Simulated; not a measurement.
**Geometry relaxation of CoF₄ (part 1 of 4)**

- system: CoF₄ (5 atoms in the cell)
- method: DFT with PBE, PAW plane waves, spin–orbit coupling, Ueff = 2.72 eV on Co d

The structure is a generated one, with these elements put on the sites of a known structure type; it need not be a known phase. The run did not end well. Figures and captions count atoms from 1; the log counts them from 0 in places.

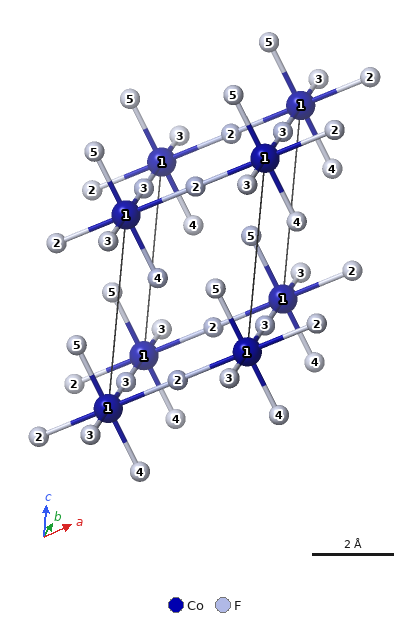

*The starting structure (ball-and-stick view of the cell of the calculation, seen slightly off an axis; neighbours outside the cell are drawn fainter; atoms are numbered from 1 in the order of the input).*

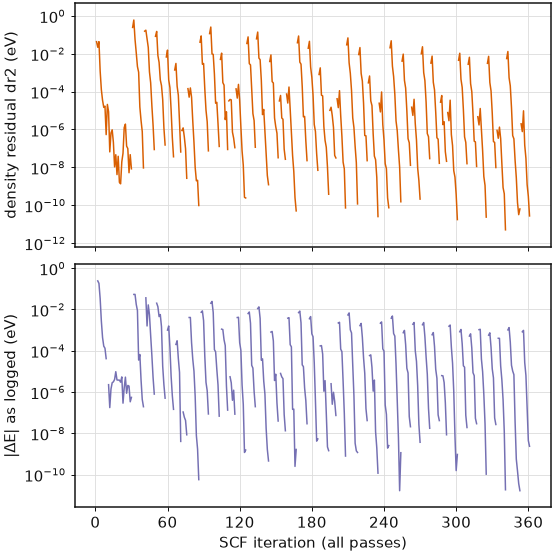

*Convergence of the self-consistent field: density residual dr2 and size of the energy change against the SCF iteration. The dotted lines part the SCF passes of the relaxation: geometry steps, rejected trials and re-solves on a re-selected basis.*

The 41 passes take 5 to 30 iterations each, 361 in all.

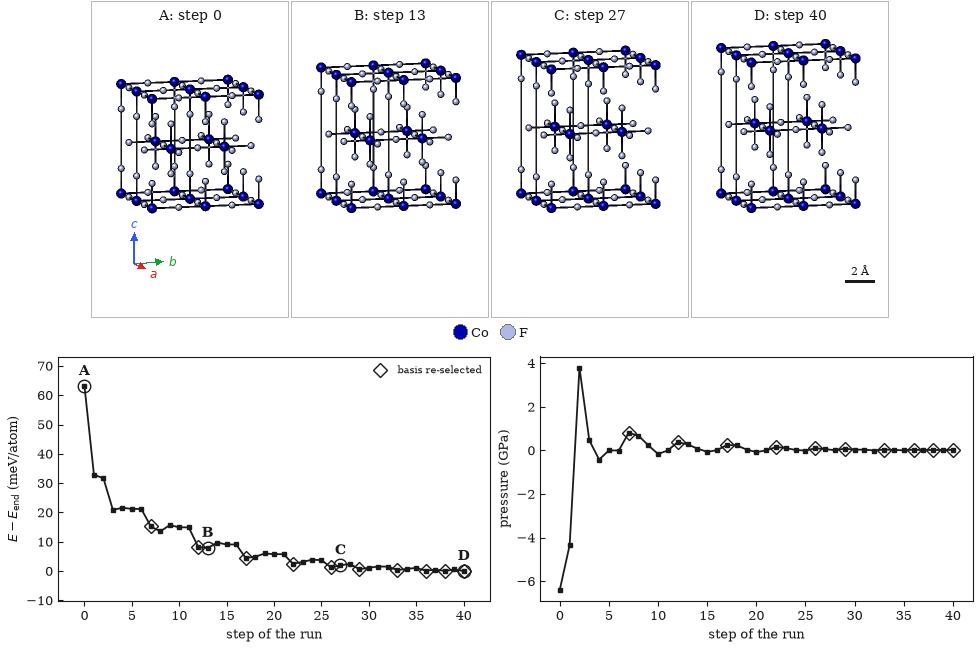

*Frames of the relaxation (ball-and-stick view of the cell 2 times as large as that of the calculation, set on its symmetry axes, repeated 2 × 2 × 1, seen slightly off an axis) above the curves, on which the letters mark them (the first geometry is step 0 here and step 1 in the log).*

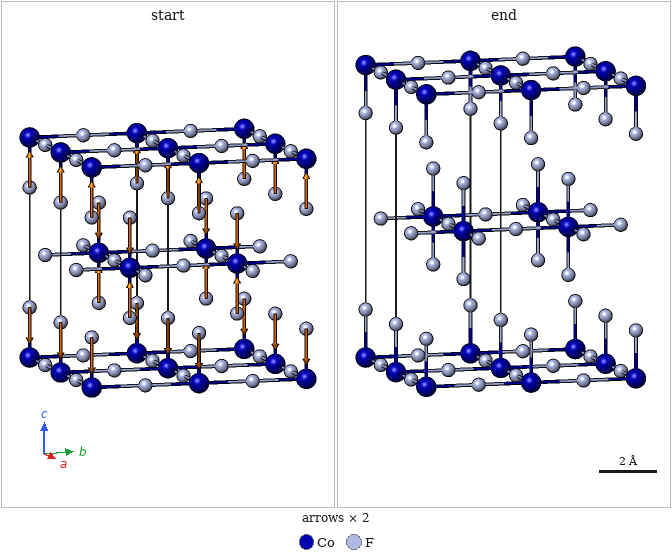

*Before (left) and after (right) the relaxation, at one scale (ball-and-stick view of the cell 2 times as large as that of the calculation, set on its symmetry axes, repeated 2 × 2 × 1, seen slightly off an axis). The orange arrows give the displacements (without the part carried along by the change of the cell), magnified 2 times.*

The relaxation stopped without meeting its thresholds, so the last structure isn't shown to be converged. Over 30 geometry steps the energy falls by 62.6 meV per atom. Largest force component: 1.6 eV/Å at the start, 0.0042 eV/Å at the end. The pressure goes from −6.38 to 0.03 GPa. 9 further SCFs at an unchanged geometry re-selected the plane-wave basis for the new cell. The largest moves relative to the cell, 0.66 Å, are those of F4 and F5. Co stays in place. Cell: a = b 3.951 → 3.860 Å (−2.3 %), c 7.863 → 10.450 Å (+32.9 %). Volume +26.8 %. Among the contacts that change: Co1–F4 1.791 → 1.715 Å, Co1–F2 1.976 → 1.930 Å. The space group stays I4/mmm (No. 139). The energy change given includes the shifts at the re-selections in mid-walk, which come without any move. A last SCF at the same geometry on a re-selected plane-wave basis shifts the energy by −0.6 meV per atom. (Atoms are counted from 1 in the order of the input.)

The input that produced these results follows, with the program's output.

The input
```yaml
crystal:
  lattice:
    - [0.0, 3.95112, 0.0]
    - [3.95112, 0.0, 0.0]
    - [1.97556, 1.97556, -3.931739]
  atoms:
    - { symbol: Co, position: [0.0, 0.0, 0.0], spin: 3, spin_axis: [0.40959, 0.40959, -0.81515] }
    - { symbol: F, position: [0.5, 0.0, 0.0] }
    - { symbol: F, position: [0.0, 0.5, 0.0] }
    - { symbol: F, position: [0.2277, 0.2277, 0.5446] }
    - { symbol: F, position: [0.7723, 0.7723, 0.4554] }
kpoints:
  mp_grid: { grid: [6, 6, 6], shift: [0, 0, 0] }
magnetization:
  noncollinear: true
  spin_orbit: true
scf:
  occupations: { method: fermi_dirac }
  lower_state_search: "off"
hamiltonian:
  pseudopotentials: { kind: paw_fr }
  xc: pbe
  hubbard:
    sites: [{ species: Co, l: d, u_eff: 2.72 }]
    projectors: all-electron-ortho-atomic
basis:
  ecutwfc: 420
  fft_grid_basis: typed
relax:
  max_steps: 40
  cell: { p_target: 0.0 }
  f_tol: 0.03
output:
  forces: true
  stress: true
  eigenvalues: true
  bader: true
  populations: true
  elf: true
  write_potential: true
  volumetric_format: npy
  dos:
    e_range: [-12, 8]
    de: 0.05
    projected: { site_lists: { Co: [Co], F: [F] } }
    method: { smearing: { sigma: 0.1, scheme: gaussian } }
checkpoint:
  read: saved_state
```

Run as:
```bash
dft run input.yaml --threads 2 --pin off --max-ram 2560MiB --backend cpu --events-out ev --progress --plain --runs-dir out
```

Log
```
Warning: checkpoint.read: basis.xc_grid differs: saved 1, current 2 (points along each axis for each point of the dense box; where the key is left out runs that use forces, runs that use the stress, dielectric runs by a finite field, finite-displacement phonons, runs of phonons.displacement_patterns under a GGA or a meta-GGA, phonons by method: dfpt, dielectric runs by the response, runs on support functions, runs on PAW files under a meta-GGA or a hybrid on one, runs at kind: all_electron or under a hybrid on a GGA, runs under a text's formulas of a gradient, and runs on PAW files that evaluate rPW86 or Becke's exchange or LYP's correlation can take a finer level, which can go by the root key accuracy; a number is taken as typed: the saved number, typed, holds this deck to the state's level, where the deck is accepted there); the SCF iterates at this deck's level from the saved density; a trajectory continued from that state goes on on another energy surface; basis.xc_grid: 1, typed and accepted, keeps it on the saved one
Co: projections on atomic orbitals take those of the free atom [Ne] 3s2 3p6 3d7 4s2, of charge +0.00 (hamiltonian.pseudopotentials.projection_atoms); the dataset's partial waves leave at most 1.4e-9 of an orbital's norm unspanned inside its sphere
F: projections on atomic orbitals take those of the free atom [He] 2s2 2p5, of charge +0.00 (hamiltonian.pseudopotentials.projection_atoms); the dataset's partial waves leave at most 2.6e-12 of an orbital's norm unspanned inside its sphere
Engine: dft, x86_64-unknown-linux-gnu
Pseudopotentials: kind: paw_fr
Pseudopotential: Co, paw_fr, valence charge 17, recommended cutoff 420 eV (normal), Co.paw#standard-fr
Pseudopotential: F, paw_fr, valence charge 7, recommended cutoff 420 eV (normal), F.paw#standard-fr
Functional definition: PBE
  parameter kappa = 0.804
  parameter beta = 0.06672455060314922
  exchange = pbe_x(kappa = kappa, mu = beta*pi^2/3)
  correlation = pbe_c(beta = beta)
Crystal: 5 atoms, lattice volume = 61.380 Å³
Basis set: ecut = 420 eV, 1217 PW (Γ), exchange–correlation on 54×54×72 points (8 copies of the dense FFT grid, shifted against one another)
Bands: 56, of which v1, the nominal top of the filled ones, is band 45 counted from 1 (44 counted from 0)
Symmetry: 2 space group operations + 2 with time reversal
Magnetic group: BNS 12.62 (UNI 69), of the structure as read, at distance tolerance 3.9e-5 Å
k-points: 68 of 216 (time reversal used)
Projection manifold: j_resolved (fully-relativistic pseudo-atomic orbitals)
Non-local potential: Co, projectors of the file, l = 0: 3, l = 1: 4, l = 2: 6, l = 3: 2
Non-local potential: F, projectors of the file, l = 0: 2, l = 1: 4, l = 2: 2
PAW form: soft (Blöchl's): semilocal exchange-correlation on the pseudo side does not see the compensation charge
PAW one-centre angular grid: Co, 590 points (default); XC on 64 Gauss nodes
PAW one-centre angular grid: F, 110 points (default); XC on 64 Gauss nodes
Initial density: read from a saved state, or passed on in memory by an earlier SCF of this step, an earlier step, the calling program or the single point that the run made first
Starting moments: Σ|m| = 3 μB on 1 of 5 sites; this step starts from the density that it was given
Initial wavefunctions: pseudopotential atomic-orbital guess
Functional: x = pbe(κ = 0.804, μ = 0.2195149727645171), c = pbe(β = 0.06672455060314922)
iter 1 solved again at ethr=9.61e-5 eV; its pass at ethr=3.10e-3 eV (dr2=4.33e-2 eV) is discarded
```

The run behind this (5 atoms in its input) lasted 13 min of wall time on 2 threads (processor not recorded). The program was a development build.
